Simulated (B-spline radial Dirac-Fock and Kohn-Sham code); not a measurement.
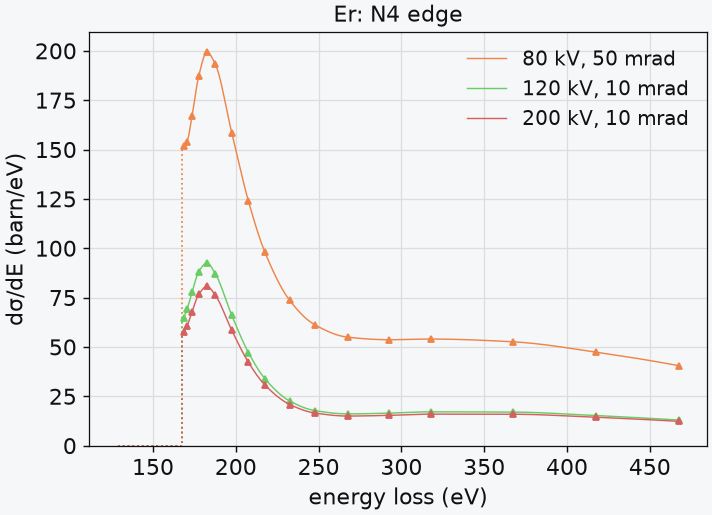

Energy-differential cross section of an inner-shell edge in electron energy loss, for the beam voltage and collection angle in the key. Species: atomic Er, N4 (4d3/2) edge at 167.6 eV. Level of theory: the first Born approximation on oscillator strengths in a Dirac–Hartree–Slater potential with a Latter tail, continuum alone (no white lines or fine structure); calculated with a B-spline radial code.

Summarise the result.

The spectrum shows a delayed maximum about 15 eV above the edge: 150 b/eV just above threshold, 200 b/eV at most and 41 b/eV 300 eV higher, for 80 kV, 50 mrad. Integrated over the first 100 eV that is 11300 b. For 120 kV, 10 mrad the peak is 93 b/eV. For 200 kV, 10 mrad the peak is 81 b/eV.
